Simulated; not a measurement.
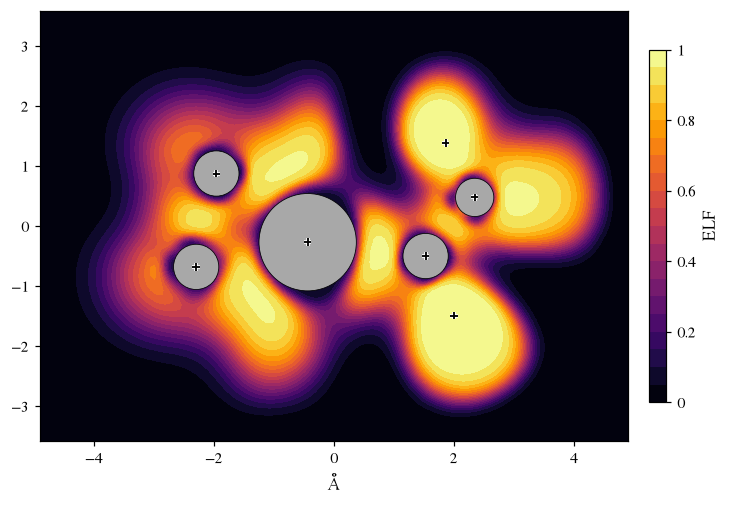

The electron localisation function on a plane through atoms (crosses mark nuclei in the plane; grey discs cover the cores).

The calculation used an electronic-structure code, RKS PBE0-D4/def2-TZVPP.

Candidates:
A. C₄H₅FSi
B. C₃H₆AlN (SMILES N=[CH][Al]1[CH2][CH2]1)
C. CH₅FO₂Si (SMILES OC[SiH](O)F)

Question: Which system is this?

Answer: Candidate B: C₃H₆AlN on the plane of atoms Al3, C5 and C4, which holds N, C, Al and H. C–N (1.27 Å): the ELF peaks at about 0.90 between the atoms; a covalent bond. C–C (1.59 Å): the ELF peaks at about 0.90 between the atoms; localised, covalent bonding.

Run times: 3 timed runs behind this (PBE0-D4/def2-TZVPP single point) took 1.9 to 2.7 s of wall time each, on 4 threads of Arm Neoverse V1 (where recorded). Some shared hosts; development build.
